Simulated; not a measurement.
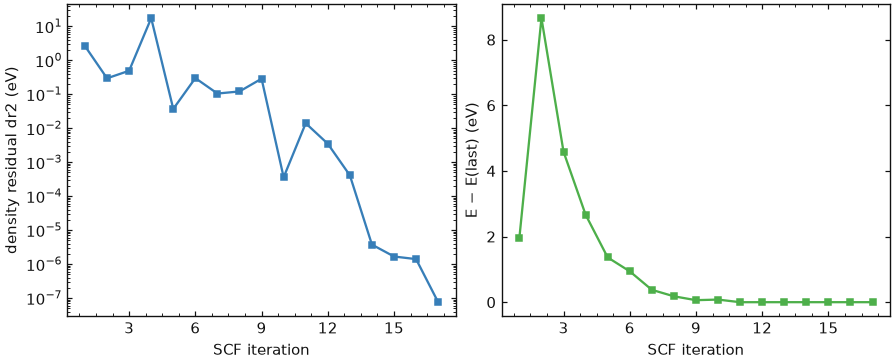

The plot shows the SCF iterations of a calculation: density residual dr2, Harris–Foulkes energy less its last value. dr2 is the charge part; the magnetisation has a residual of its own.

Program: an electronic-structure code.

```
crystal:
  lattice:
    - [4.3016554, 0.0, 0.0]
    - [-2.1508277, 3.72534286, 0.0]
    - [0.0, 0.0, 4.65766928]
  atoms:
    - { symbol: Eu, position: [0.0, 0.0, 0.0], spin: 7.0 }
    - { symbol: Ga, position: [0.3333333333, 0.6666666667, 0.5] }
    - { symbol: Ga, position: [0.6666666667, 0.3333333333, 0.5] }
basis:
  ecutwfc: 420
kpoints:
  mp_grid: { grid: [6, 6, 4] }
hamiltonian:
  xc: pbesol
scf:
  occupations: { method: gaussian, width: 0.1 }
  lower_state_search: "off"
output:
  forces: true
  stress: true
  eigenvalues: true
  populations: true
  hubbard: { sites: [{ species: Eu, l: f }] }
magnetization:
  spin_polarized: true
```

Run as:
```bash
dft run input.yaml --threads 8 --pin off --max-ram 14336MiB --backend cpu --events-out ev --progress --plain --runs-dir out
```

How did this run end?

Answer. It converged, after 17 iterations. The residual falls unevenly and jumps up by a factor of two or more 4 times on the way down, most sharply at step 11 (by a factor of about 40). The program keeps the magnetisation out of the quasi-Newton mixer until iteration 7 and then restarts the mixer with it.

What is the residual at the start and at the end?

Answer. It starts near 3 and ends near 8 × 10⁻⁸ eV.

Run time: the PBEsol single point behind this (3 atoms in its input) needed 2.3 s of wall time on 8 threads of Arm Neoverse V1, with a peak memory of 0.47 GiB. The host was shared with other jobs. The program was a development build.
